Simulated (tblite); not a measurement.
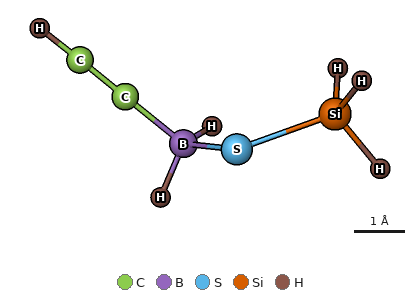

*The structure (ball-and-stick view, seen at a tilt).*

Bond lengths as drawn: B–C 1.54 Å, B–H 1.18 to 1.21 Å, B–S 1.89 Å, C–C 1.20 Å, C–H 1.05 Å, H–Si 1.48 Å and S–Si 2.13 Å.

# Polarizability calculation of C2H6BSSi (charge −1)

- system: C2H6BSSi, charge −1
- method: GFN1-xTB, R-SCC (tblite 0.8.0)

### Input (job.py)
```python
import json
import numpy as np
from tblite.interface import Calculator
from tblite.library import ffi
from rdkit import Chem
from rdkit.Chem import AllChem

m = Chem.AddHs(Chem.MolFromSmiles('C#C[BH2-]S[SiH3]'))
AllChem.EmbedMolecule(m, randomSeed=6824)
AllChem.MMFFOptimizeMolecule(m, maxIters=500)
symbols = [a.GetSymbol() for a in m.GetAtoms()]
numbers = np.array([a.GetAtomicNum() for a in m.GetAtoms()])
positions = m.GetConformer().GetPositions() / 0.5291772

def dipole(field):
    calculator = Calculator("GFN1-xTB", numbers, positions, charge=-1, uhf=0)
    calculator.set("verbosity", 0)
    calculator.set("temperature", 2000 * 3.166811563e-6)  # kB T in hartree
    calculator.set("guess", 1)  # eeq
    calculator.set("max-iter", 100)
    calculator.set("accuracy", 30)
    calculator.add("electric-field", ffi.new("double[3]", list(field)))
    return calculator.singlepoint()

F = 0.002  # field step, atomic units
wfn = dipole([0.0, 0.0, 0.0])
alpha = np.array([(dipole(F * v).get('dipole') - dipole(-F * v).get('dipole')) / (2 * F) for v in np.eye(3)])
print(f"E = {wfn.get('energy'):.8f} Eh")
print("polarizability tensor (bohr^3)")
for row in alpha:
    print("".join(f"{v:12.4f}" for v in row))
w = np.linalg.eigvalsh((alpha + alpha.T) / 2)
print("principal values", np.round(w, 3), " isotropic %.3f" % w.mean())
out = {k: np.asarray(wfn.get(k)).tolist() for k in ("energy", "gradient", "charges", "dipole", "orbital-energies", "orbital-occupations")}
out.update(symbols=symbols, positions=(positions * 0.529177210903).tolist(), alpha=alpha.tolist())
json.dump(out, open("results.json", "w"))
```

Machine: 1 thread of Intel Xeon (Granite Rapids), 64 GiB of memory available, shared host.

Launch command:
```bash
python job.py
```

### What the program printed
```
E = -14.65041852 Eh
polarizability tensor (bohr^3)
    110.9387    -12.8505     -2.9378
    -12.8324     64.8593      2.8174
     -3.0758      2.8588     68.8966
principal values [ 61.004  69.127 114.564]  isotropic 81.565
```

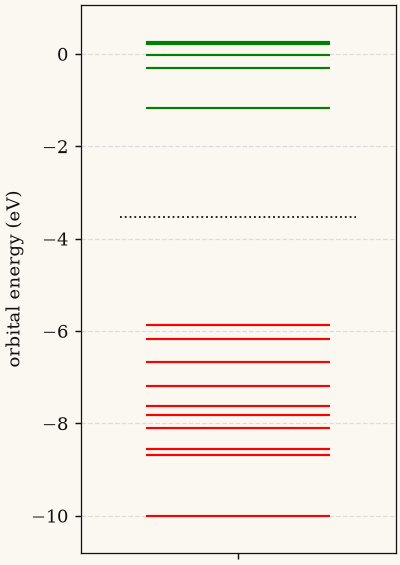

*Orbital energies near the frontier; the dotted line parts filled from empty levels, and levels within 0.02 eV of each other stand side by side.*

Highest filled −5.88 eV, lowest empty −1.17 eV, 4.71 eV apart.

### Key numbers

| quantity | value |
| --- | --- |
| outcome | converged |
| total energy | −14.650419 hartree |
| basis functions | 42 |
| largest force | 3.093 eV/Å |
| HOMO | −5.88 eV |
| LUMO | −1.17 eV |
| peak memory | 0.11 GiB |

### Notes

Settings chosen away from the usual ones: accuracy; etemp; field; guess; max_iter. These settings are looser than, or depart from, a standard set-up, so the numbers are not reference values for this system.

The tblite run behind this (11 atoms in its input) took 0.18 s of wall time on one thread of Intel Xeon 6975P-C (Granite Rapids). The machine was shared, so the time is rough.
